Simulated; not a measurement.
# Slab bands of 1 layer of Li on Au(111)

Wanted: the bands of 1 layer of Li on Au(111), and its levels against the vacuum.

Calculated with an electronic-structure code; plane-wave DFT, LDA, built-in PAW, in the first sound run; inputs show where later runs differ.

## (1) The starting structure

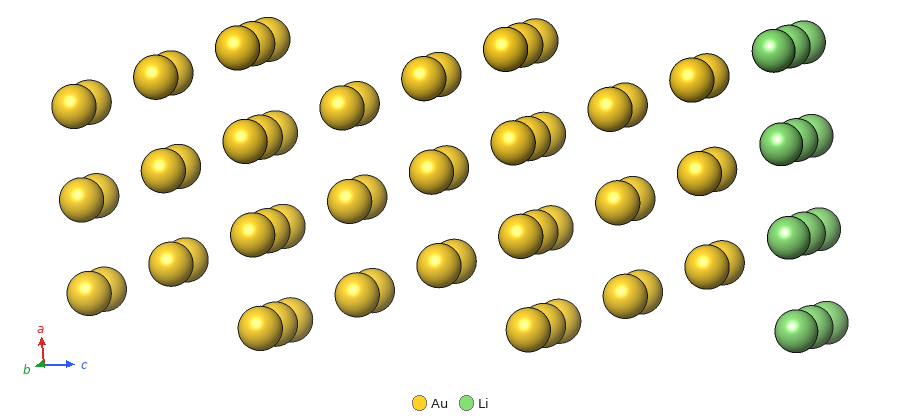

Start, viewed from the side, with the c axis across the page; gold yellow, lithium green. 3×2×1 cells are drawn. Some periodic images of atoms are drawn too.

The cell holds 9 atoms: 8 Au and 1 Li. Cell: a = 2.885 Å, b = 2.885 Å, c = 36.845 Å, α = 90.0°, β = 90.0°, γ = 60.0°. Vacuum lies along c.

## (2) Relaxing the slab

The structure is relaxed first, because levels and dipoles at a surface follow the positions of the outer atoms.

input.yaml reads:

```yaml
crystal:
  lattice:
    - [2.8849956672, 0.0, 0.0]
    - [1.4424978336, 2.4984795376, 0.0]
    - [0.0, 0.0, 36.8447127863]
  atoms:
    - { symbol: Au, position: [0.3333333333, 0.3333333333, 0.244268426] }
    - { symbol: Au, position: [0.6666666667, 0.6666666667, 0.3082013195] }
    - { symbol: Au, position: [0.0, 0.0, 0.372134213] }
    - { symbol: Au, position: [0.3333333333, 0.3333333333, 0.4360671065] }
    - { symbol: Au, position: [0.6666666667, 0.6666666667, 0.5] }
    - { symbol: Au, position: [0.0, 0.0, 0.5639328935] }
    - { symbol: Au, position: [0.3333333333, 0.3333333333, 0.627865787] }
    - { symbol: Au, position: [0.6666666667, 0.6666666667, 0.6917986805] }
    - { symbol: Li, position: [0.0, 0.0, 0.755731574] }
kpoints:
  mp_grid: { grid: [18, 18, 1] }
hamiltonian:
  xc: lda
scf:
  occupations: { method: fermi_dirac, width: 0.1 }
  convergence: { dr2_threshold: 1.0e-08 }
efield:
  axis: 3
  dipole_correction: true
  ramp_position: 0.97
  ramp_width: 0.06
relax:
  f_tol: 0.01
  max_steps: 60
  constraints: [{ sites: [2, 3, 4, 5] }]
output:
  write_potential: true
  write_density: true
  volumetric_format: npy
```

Started as:

```console
$ dft run input.yaml --threads 8 --pin off --max-ram 12288MiB --backend cpu --events-out ev --progress --plain --runs-dir out
```

Numbers of over 12 decimals in the logs are rounded to 6 here.

The log of the run:

```text
Engine: dft, aarch64-unknown-linux-gnu
Pseudopotentials: kind: paw
Pseudopotential: Au, paw, valence charge 19, recommended cutoff 420 eV (normal), Au.paw
Pseudopotential: Li, paw, valence charge 3, recommended cutoff 420 eV (normal), Li.paw
Functional definition: SPW92
  exchange = slater_x
  correlation = pw_c
Crystal: 9 atoms, lattice volume = 265.580 Å³
Basis set: ecut = 420 eV, 5199 PW (Γ)
Bands: 93, of which v1, the nominal top of the filled ones, is band 78 counted from 1 (77 counted from 0)
Symmetry: 6 space group operations
Space group: P3m1 (ITA 156), of the structure as read, at distance tolerance 6.4e-5 Å
k-points: 37 of 324 (time reversal used)
Non-local potential: Au, projectors of the file, l = 0: 3, l = 1: 2, l = 2: 2, l = 3: 1
Non-local potential: Li, projectors of the file, l = 0: 3, l = 1: 2, l = 2: 1
PAW form: soft (Blöchl's): semilocal exchange-correlation on the pseudo side does not see the compensation charge
PAW frozen core: Au, regenerated for the run's functional, and the local potential with it (the file was generated under x = pbe(κ = 0.804, μ = 0.219515), c = pbe(β = 0.066725))
PAW one-centre angular grid: Au, 590 points (default); XC on 64 Gauss nodes
PAW one-centre angular grid: Li, 110 points (default); XC on 64 Gauss nodes
Initial density: superposition of atomic densities (neutral atoms: chi_scale 0, normalization atom), corrected by the library's trained network
Initial wavefunctions: pseudopotential atomic-orbital guess
Functional: x = slater, c = lda
SCF iter   1: F=—  HF=-103120.871945 eV  |F-HF|=—  |Δ(HF+E_count)|=         —  Δρ=8.13e-3  dr2=4.87e0  ethr=1.77e-3  p=0.055 e·Å  D=3.75e-2 V/Å  ΔV_dip=-1.38 eV  dr2_dipole=9.98e-1  V_vac-E_F(+/−)=3.62/5.00 eV  ⟨swp⟩=7.5  Hψ=13859  notcnv=0  defer=107
efield: sawtooth ramp at fractional position 0.9700 (set: `efield.ramp_position`, or a place that a band, a saddle search or an elastic batch's reference lends), width 0.0600; the density the first Hamiltonian is built on has a dipole p = 0.055 e·Å; the dipole correction subtracts the counter field D = 3.75e-2 V/Å, which shifts the + side's vacuum level by -1.38 eV against the − side's; the planar-averaged density in the ramp window peaks in size at 1.4e-5 e/Å³
preconditioner: auto → LDOS  [metal: Δε(μ)=0.013 eV  Ē_g=8.877 eV  σ=0.100 eV  W_gap=0.03  n_scr=28 (ndim 8)  ℏωp=21.5 eV  f_vac=0.415  D(μ)=3.49/eV (n_scr^D=18)  β→1.0]
SCF iter   2: F=—  HF=-103120.781813 eV  |F-HF|=—  |Δ(HF+E_count)|=   9.01e-2  Δρ=3.83e-3  dr2=7.70e-2  ethr=1.77e-3  p=0.067 e·Å  D=4.54e-2 V/Å  ΔV_dip=-1.67 eV  dr2_dipole=3.52e-3  V_vac-E_F(+/−)=3.89/5.56 eV  ⟨swp⟩=2.1  Hψ=4228  notcnv=0  defer=138
SCF iter   3: F=—  HF=-103120.775631 eV  |F-HF|=—  |Δ(HF+E_count)|=   6.18e-3  Δρ=2.48e-3  dr2=2.69e-2  ethr=4.97e-5  p=0.063 e·Å  D=4.28e-2 V/Å  ΔV_dip=-1.58 eV  dr2_dipole=7.99e-4  V_vac-E_F(+/−)=3.92/5.50 eV  ⟨swp⟩=2.1  Hψ=5566  notcnv=0  defer=150
SCF iter   4: F=—  HF=-103120.770919 eV  |F-HF|=—  |Δ(HF+E_count)|=   4.71e-3  Δρ=6.63e-4  dr2=1.52e-3  ethr=1.74e-5  p=0.065 e·Å  D=4.45e-2 V/Å  ΔV_dip=-1.64 eV  dr2_dipole=2.59e-5  V_vac-E_F(+/−)=3.92/5.56 eV  ⟨swp⟩=2.1  Hψ=5262  notcnv=0  defer=150
SCF iter   5: F=—  HF=-103120.770516 eV  |F-HF|=—  |Δ(HF+E_count)|=   4.04e-4  Δρ=1.18e-4  dr2=1.14e-4  ethr=9.82e-7  p=0.065 e·Å  D=4.45e-2 V/Å  ΔV_dip=-1.64 eV  dr2_dipole=1.51e-5  V_vac-E_F(+/−)=3.92/5.56 eV  ⟨swp⟩=3.0  Hψ=6131  notcnv=0  defer=150
SCF iter   6: F=—  HF=-103120.770490 eV  |F-HF|=—  |Δ(HF+E_count)|=   2.60e-5  Δρ=7.86e-5  dr2=2.42e-5  ethr=7.37e-8  p=0.065 e·Å  D=4.46e-2 V/Å  ΔV_dip=-1.64 eV  dr2_dipole=3.05e-6  V_vac-E_F(+/−)=3.92/5.57 eV  ⟨swp⟩=2.1  Hψ=4975  notcnv=0  defer=150
SCF iter   7: F=—  HF=-103120.770505 eV  |F-HF|=—  |Δ(HF+E_count)|=   1.51e-5  Δρ=1.32e-5  dr2=1.26e-6  ethr=1.56e-8  p=0.066 e·Å  D=4.47e-2 V/Å  ΔV_dip=-1.65 eV  dr2_dipole=4.78e-7  V_vac-E_F(+/−)=3.92/5.57 eV  ⟨swp⟩=2.4  Hψ=5871  notcnv=0  defer=150
SCF iter   8: F=—  HF=-103120.770352 eV  |F-HF|=—  |Δ(HF+E_count)|=   1.53e-4  Δρ=3.24e-6  dr2=8.63e-8  ethr=8.11e-10  p=0.066 e·Å  D=4.47e-2 V/Å  ΔV_dip=-1.65 eV  dr2_dipole=2.16e-8  V_vac-E_F(+/−)=3.92/5.57 eV  ⟨swp⟩=2.5  Hψ=5253  notcnv=0  defer=128
SCF iter   9: F=—  HF=-103120.770352 eV  |F-HF|=—  |Δ(HF+E_count)|=   8.00e-9  Δρ=1.48e-6  dr2=1.27e-8  ethr=6.45e-12  p=0.066 e·Å  D=4.47e-2 V/Å  ΔV_dip=-1.65 eV  dr2_dipole=4.30e-10  V_vac-E_F(+/−)=3.92/5.57 eV  ⟨swp⟩=9.9  Hψ=23925  notcnv=0
SCF iter  10: F=-103120.770352 eV  HF=-103120.770352 eV  |F-HF|=2.14e-9  |Δ(HF+E_count)|=   1.66e-9  Δρ=8.71e-7  dr2=3.71e-9  ethr=6.45e-12  p=0.066 e·Å  D=4.47e-2 V/Å  ΔV_dip=-1.65 eV  dr2_dipole=2.12e-13  V_vac-E_F(+/−)=3.92/5.57 eV  ⟨swp⟩=9.2  Hψ=21510  notcnv=0
SCF 1 converged in 10 iterations: F = -103120.770352 eV  dr2 = 3.71e-9
  greatest PAW one-centre occupation: 1.003 electrons in one spin orbital (limit 2), on the Au atom at site 7 (counted from 0), in its partial waves of l = 0
relax step   1: F+E_penalty+E_count = -103120.77035180 eV  Δ(F+E_penalty+E_count) = +0.000e0 eV  max|allowed force component| = 7.264e-1 eV/Å  Δτ_max = 0.0000 Å  (10 SCF iters, accepted)
Initial density: handed on by an earlier stage of this run
Initial wavefunctions: those handed on with the density
iter 1 solved again at ethr=8.43e-5 eV; its pass at ethr=3.10e-3 eV (dr2=1.31e-1 eV) is discarded
SCF iter   1: F=—  HF=-103120.957621 eV  |F-HF|=—  |Δ(HF+E_count)|=         —  Δρ=4.24e-3  dr2=1.41e-1  ethr=8.43e-5  p=0.066 e·Å  D=4.47e-2 V/Å  ΔV_dip=-1.65 eV  dr2_dipole=1.80e-3  V_vac-E_F(+/−)=3.93/5.58 eV  ⟨swp⟩=2.0  Hψ=12487  notcnv=0  defer=145
efield: sawtooth ramp at fractional position 0.9700 (set: `efield.ramp_position`, or a place that a band, a saddle search or an elastic batch's reference lends), width 0.0600; the density the first Hamiltonian is built on has a dipole p = 0.066 e·Å; the dipole correction subtracts the counter field D = 4.47e-2 V/Å, which shifts the + side's vacuum level by -1.65 eV against the − side's; the planar-averaged density in the ramp window peaks in size at 8.0e-6 e/Å³
preconditioner: auto → LDOS  [metal: Δε(μ)=0.025 eV  Ē_g=9.124 eV  σ=0.100 eV  W_gap=0.06  n_scr=28 (ndim 8)  ℏωp=21.5 eV  f_vac=0.421  D(μ)=3.15/eV (n_scr^D=16)  β→1.0]
SCF iter   2: F=—  HF=-103120.944797 eV  |F-HF|=—  |Δ(HF+E_count)|=   1.28e-2  Δρ=3.16e-3  dr2=1.19e-1  ethr=8.43e-5  p=0.075 e·Å  D=5.12e-2 V/Å  ΔV_dip=-1.89 eV  dr2_dipole=2.18e-2  V_vac-E_F(+/−)=3.72/5.60 eV  ⟨swp⟩=2.1  Hψ=6272  notcnv=0  defer=145
[...]
SCF iter   9: F=—  HF=-103120.970651 eV  |F-HF|=—  |Δ(HF+E_count)|=   2.13e-8  Δρ=2.39e-6  dr2=4.44e-8  ethr=1.65e-10  p=0.080 e·Å  D=5.42e-2 V/Å  ΔV_dip=-2.00 eV  dr2_dipole=1.34e-9  V_vac-E_F(+/−)=3.55/5.55 eV  ⟨swp⟩=2.1  Hψ=4959  notcnv=0  defer=151
SCF iter  10: F=-103120.970651 eV  HF=-103120.970651 eV  |F-HF|=1.67e-9  |Δ(HF+E_count)|=   6.81e-9  Δρ=8.40e-7  dr2=4.51e-9  ethr=6.45e-12  p=0.080 e·Å  D=5.42e-2 V/Å  ΔV_dip=-2.00 eV  dr2_dipole=3.26e-11  V_vac-E_F(+/−)=3.55/5.55 eV  ⟨swp⟩=10.4  Hψ=24170  notcnv=0
SCF 3 converged in 10 iterations: F = -103120.970651 eV  dr2 = 4.51e-9
  greatest PAW one-centre occupation: 1.003 electrons in one spin orbital (limit 2), on the Au atom at site 3 (counted from 0), in its partial waves of l = 0
relax step   3: F+E_penalty+E_count = -103120.97065123 eV  Δ(F+E_penalty+E_count) = -3.846e-2 eV  max|allowed force component| = 1.451e-1 eV/Å  Δτ_max = 0.1949 Å  (10 SCF iters, accepted)
[...]
relax step   4: F+E_penalty+E_count = -103120.97589327 eV  Δ(F+E_penalty+E_count) = -5.242e-3 eV  max|allowed force component| = 1.124e-2 eV/Å  Δτ_max = 0.0578 Å  (10 SCF iters, accepted)
SCF iter   1: F=—  HF=-103120.976061 eV  |F-HF|=—  |Δ(HF+E_count)|=         —  Δρ=1.33e-4  dr2=1.28e-4  ethr=7.54e-7  p=0.079 e·Å  D=5.39e-2 V/Å  ΔV_dip=-1.99 eV  dr2_dipole=6.98e-5  V_vac-E_F(+/−)=3.56/5.54 eV  ⟨swp⟩=2.9  Hψ=6108  notcnv=0  defer=158
efield: sawtooth ramp at fractional position 0.9700 (set: `efield.ramp_position`, or a place that a band, a saddle search or an elastic batch's reference lends), width 0.0600; the density the first Hamiltonian is built on has a dipole p = 0.079 e·Å; the dipole correction subtracts the counter field D = 5.39e-2 V/Å, which shifts the + side's vacuum level by -1.99 eV against the − side's; the planar-averaged density in the ramp window peaks in size at 6.3e-6 e/Å³
preconditioner: auto → LDOS  [metal: Δε(μ)=0.014 eV  Ē_g=9.170 eV  σ=0.100 eV  W_gap=0.04  n_scr=28 (ndim 8)  ℏωp=21.5 eV  f_vac=0.434  D(μ)=3.02/eV (n_scr^D=16)  β→1.0]
SCF iter   2: F=—  HF=-103120.976062 eV  |F-HF|=—  |Δ(HF+E_count)|=   9.00e-7  Δρ=9.02e-5  dr2=1.01e-4  ethr=8.23e-8  p=0.079 e·Å  D=5.40e-2 V/Å  ΔV_dip=-1.99 eV  dr2_dipole=1.58e-5  V_vac-E_F(+/−)=3.55/5.54 eV  ⟨swp⟩=2.5  Hψ=6565  notcnv=0  defer=158
SCF iter   3: F=—  HF=-103120.976059 eV  |F-HF|=—  |Δ(HF+E_count)|=   3.21e-6  Δρ=3.87e-5  dr2=1.04e-5  ethr=6.51e-8  p=0.079 e·Å  D=5.40e-2 V/Å  ΔV_dip=-1.99 eV  dr2_dipole=4.32e-7  V_vac-E_F(+/−)=3.55/5.54 eV  ⟨swp⟩=2.4  Hψ=5922  notcnv=0  defer=158
SCF iter   4: F=—  HF=-103120.975912 eV  |F-HF|=—  |Δ(HF+E_count)|=   1.47e-4  Δρ=6.45e-6  dr2=3.59e-7  ethr=6.69e-9  p=0.079 e·Å  D=5.40e-2 V/Å  ΔV_dip=-1.99 eV  dr2_dipole=8.00e-8  V_vac-E_F(+/−)=3.55/5.54 eV  ⟨swp⟩=3.0  Hψ=6961  notcnv=0  defer=158
SCF iter   5: F=—  HF=-103120.975912 eV  |F-HF|=—  |Δ(HF+E_count)|=   4.37e-8  Δρ=1.81e-6  dr2=5.58e-8  ethr=2.31e-10  p=0.079 e·Å  D=5.40e-2 V/Å  ΔV_dip=-1.99 eV  dr2_dipole=1.35e-8  V_vac-E_F(+/−)=3.55/5.54 eV  ⟨swp⟩=2.2  Hψ=5266  notcnv=0  defer=158
SCF iter   6: F=—  HF=-103120.975912 eV  |F-HF|=—  |Δ(HF+E_count)|=   1.73e-9  Δρ=9.34e-7  dr2=1.26e-8  ethr=6.45e-12  p=0.079 e·Å  D=5.39e-2 V/Å  ΔV_dip=-1.99 eV  dr2_dipole=1.53e-10  V_vac-E_F(+/−)=3.55/5.54 eV  ⟨swp⟩=10.0  Hψ=23864  notcnv=0
SCF iter   7: F=-103120.975912 eV  HF=-103120.975912 eV  |F-HF|=1.08e-9  |Δ(HF+E_count)|=  5.82e-10  Δρ=3.83e-7  dr2=1.77e-9  ethr=6.45e-12  p=0.079 e·Å  D=5.39e-2 V/Å  ΔV_dip=-1.99 eV  dr2_dipole=5.13e-11  V_vac-E_F(+/−)=3.55/5.54 eV  ⟨swp⟩=8.8  Hψ=20846  notcnv=0
SCF 5 converged in 7 iterations: F = -103120.975912 eV  dr2 = 1.77e-9
relax step   5: F+E_penalty+E_count = -103120.97591224 eV  Δ(F+E_penalty+E_count) = -1.897e-5 eV  max|allowed force component| = 2.304e-4 eV/Å  Δτ_max = 0.0036 Å  (7 SCF iters, accepted)
NSCF: frozen V_eff on 37 k-points
the band table was solved once a step of the walk had ended and its energy, with any forces and stress, was formed, with the checks that follow a solve (17195 applications of the Hamiltonian). They found nothing against the state; the energy, forces and stress were not computed again (output.eigenvalues in the input reference)
WARN: The output density's exchange-correlation potential varies sharply where the density is thin. Do not read a vacuum level from v_tot or v_xc, or from such a field of the output density. On a cell that repeats whose density bears no net charge and no dipole along the vacuum's axis use v_es (v_loc + v_h of the components); under efield.dipole_correction with no amplitude use v_es + v_field, which holds any externa [...]
SCF converged after 7 iterations
Free energy (F): -103120.975912 eV
Harris-Foulkes:  -103120.975912 eV  (|F-HF|=1.08e-9)
Internal energy: -103120.878260 eV  (E = F + TS)
E sigma→0 (E₀):  -103120.927086 eV
Entropy (-TS):   -0.097652 eV (-10.850 meV/atom)
Fermi energy:    8.618850 eV
Dipole field:    D = 0.053928 V/Å  (p = 0.079150 e·Å, saw-weighted, corrected)
Work function:   Φ+ = 3.5552 eV   Φ− = 5.5421 eV
Levels:          The Fermi level and band energies are counted from a zero that moves with the ramp; work functions are not
--- Per-component energies (eV) ---
  E_band       = -3552.896694
  E_kinetic    = 4862.840658
  E_local      = -445335.888088  (includes V_loc(G=0)·N_el)
  E_nonlocal   = 617.111529
  E_hartree    = 220728.136137
  E_xc         = -1824.003757
  E_vxc        = -2213.543614  (∫ρ·V_xc dr)
  E_paw        = -75405.732252  (= ΣΔE_a)
  E_vpaw       = -2947.830262  (= ΣTr[D̂ρ^β])
  E_aug_tail   = 0.010788  (compensation charges beyond the density's cutoff)
  E_efield     = 0.002134  (sawtooth field / dipole correction)
  E_vefield    = 8.114784  (∫n·V_field dr)
  E_ewald      = 193232.462851
  E_core_change = 4.181741  (= ΣΔE_core)
  E_smearing   = -0.097652  (= −TS)
  E_closure    = 0.000000  (closes the sum)
  Σ components = -103120.975912   (vs F -103120.975912, Δ=0.00e0)
--- Forces (eV/Å), atoms counted from 1 ---
  atom   1  Au     0.00000000     0.00000000    -0.00005127
  atom   2  Au     0.00000000     0.00000000     0.00023044
  atom   3  Au     0.00000000    -0.00000000     0.22216225
  atom   4  Au     0.00000000     0.00000000    -0.01777186
  atom   5  Au    -0.00000000     0.00000000     0.00263023
  atom   6  Au    -0.00000000    -0.00000000    -0.20722799
  atom   7  Au    -0.00000000    -0.00000000    -0.00022616
  atom   8  Au    -0.00000000    -0.00000000    -0.00012913
  atom   9  Li     0.00000000    -0.00000000     0.00011689
  max |Σ_I F_I| component: 2.67e-4 eV/Å
--- Band table (eV; the first three rows and the last of 37) ---
  k-point 0: bands = [... 74 lower, 6.1470, 6.1470, 6.4713, 6.4713, 6.6837, 6.6837, 6.8281, 8.1858, ... 11 higher]
  k-point 1: bands = [... 74 lower, 6.0890, 6.1523, 6.3705, 6.4770, 6.6894, 6.6936, 7.3743, 8.3837, ... 11 higher]
  k-point 2: bands = [... 74 lower, 6.0759, 6.1655, 6.4921, 6.5411, 6.7054, 7.2106, 7.9665, 8.8144, ... 11 higher]
  k-point 36: bands = [... 74 lower, 10.8330, 11.1116, 11.1379, 11.2190, 11.5125, 11.5836, 11.7999, 12.1875, ... 11 higher]
--- Relaxed structure (5 steps of the walk, 5 accepted, 0 SCFs on fresh bases) ---
  F+E_penalty+E_count = -103120.97591224 eV   max|allowed force component| = 2.304e-4 eV/Å
  atoms:
    - { symbol: Au, position: [0.333333, 0.333333, 0.246769] }
    - { symbol: Au, position: [0.666667, 0.666667, 0.309745] }
    - { symbol: Au, position: [0.0, 0.0, 0.372134] }
    - { symbol: Au, position: [0.333333, 0.333333, 0.4360671065] }
    - { symbol: Au, position: [0.666667, 0.666667, 0.500000] }
    - { symbol: Au, position: [0.0, 0.0, 0.563933] }
    - { symbol: Au, position: [0.333333, 0.333333, 0.626757] }
    - { symbol: Au, position: [0.666667, 0.666667, 0.691285] }
    - { symbol: Li, position: [-1.1392501719876314e-17, 0, 0.743679] }
```

Run time: 82 s. Hardware: 8 threads of Arm Neoverse V1, shared host; peak memory 1.5 GiB.

The steps of the relaxation:

| step | energy less that of the first step (eV) | largest force component (eV/Å) |
| --- | --- | --- |
| 1 | 0.0000 | 0.7264 |
| 2 | -0.1618 | 0.3524 |
| 3 | -0.2003 | 0.1451 |
| 4 | -0.2055 | 0.0112 |
| 5 | -0.2056 | 0.0002 |

The run keeps the 6 symmetry operations that it works with, so distortions that break them were not tested.

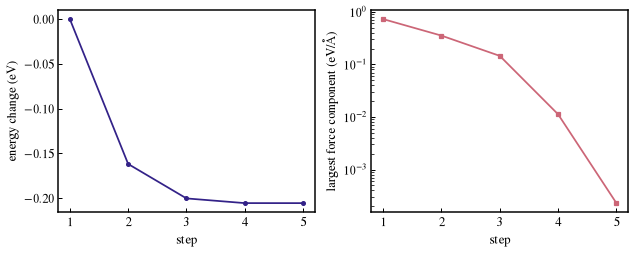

Energy and largest force along the relaxation.

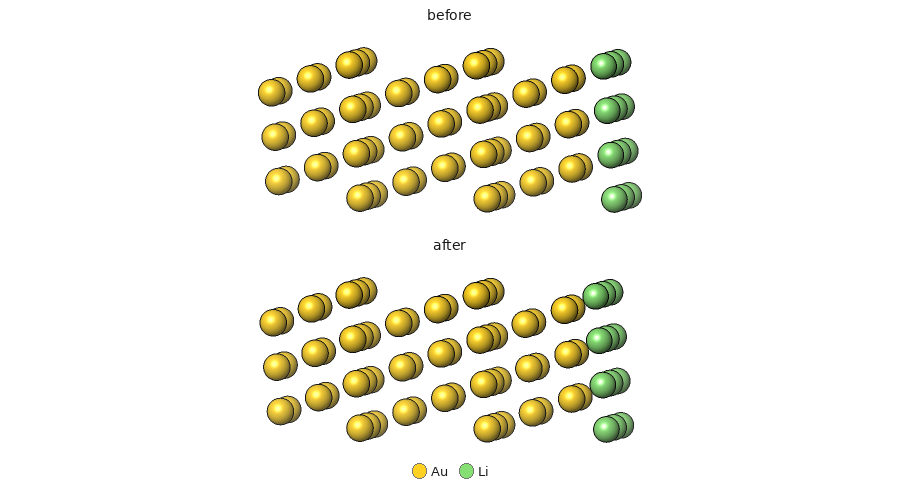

Before and after, at one scale.

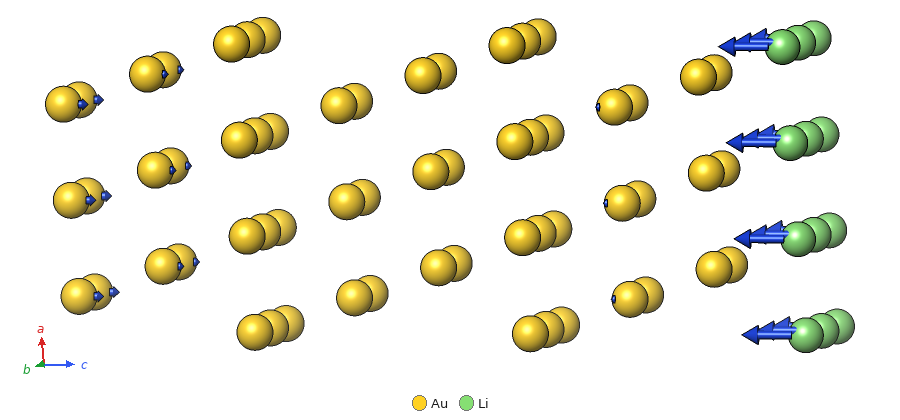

Displacements in the relaxation, exaggerated; the longest in the cell stands for 0.44 Å. 3×2×1 cells are drawn. Some periodic images of atoms are drawn too.

The atoms that moved most (Å):

| atom | dx | dy | dz | length |
| --- | --- | --- | --- | --- |
| Li9 | 0.000 | 0.000 | -0.444 | 0.444 |
| Au1 | 0.000 | 0.000 | 0.092 | 0.092 |
| Au2 | 0.000 | 0.000 | 0.057 | 0.057 |
| Au7 | 0.000 | 0.000 | -0.041 | 0.041 |
| Au8 | 0.000 | 0.000 | -0.019 | 0.019 |

The relaxed structure:

```cif
data_structure
_symmetry_space_group_name_H-M 'P 1'
_symmetry_Int_Tables_number 1
_cell_length_a 2.8850
_cell_length_b 2.8850
_cell_length_c 36.8447
_cell_angle_alpha 90.000
_cell_angle_beta 90.000
_cell_angle_gamma 60.000
_cell_volume 265.58
loop_
_atom_site_label
_atom_site_type_symbol
_atom_site_fract_x
_atom_site_fract_y
_atom_site_fract_z
_atom_site_occupancy
Au1 Au 0.33333 0.33333 0.24677 1
Au2 Au 0.66667 0.66667 0.30975 1
Au3 Au 0.00000 0.00000 0.37213 1
Au4 Au 0.33333 0.33333 0.43607 1
Au5 Au 0.66667 0.66667 0.50000 1
Au6 Au 0.00000 0.00000 0.56393 1
Au7 Au 0.33333 0.33333 0.62676 1
Au8 Au 0.66667 0.66667 0.69128 1
Li9 Li 0.00000 0.00000 0.74368 1
```

This step gave:

| Quantity | Value |
| --- | --- |
| energy at zero smearing | -103120.9271 eV |
| work function, upper face | 3.555 eV |
| work function, lower face | 5.542 eV |
| dipole along the normal | 0.07915 e·Å |
| step between the vacuum levels | -1.987 eV |

The relaxation took 5 steps and lowered the energy by 0.21 eV; the largest force on the free atoms ends at 2.3e-4 eV/Å.

The work function of the upper face is 3.56 eV.

[end of part 1 of 3]

[Logs are printed without paths, hosts, clocks, repeated set-up lines and the standing remarks that a program may print on its own settings, such as how far it seeks lower states.]

[Hosts, paths, dates, database ids (printed as entryN), source tags and the programs' standing remarks are cut or masked in the printed files.]

[Maps of the electrostatic potential energy from the program leave out the sawtooth potential of an applied field or a dipole correction, so their vacuum need not be flat; planar profiles and work functions include it.]
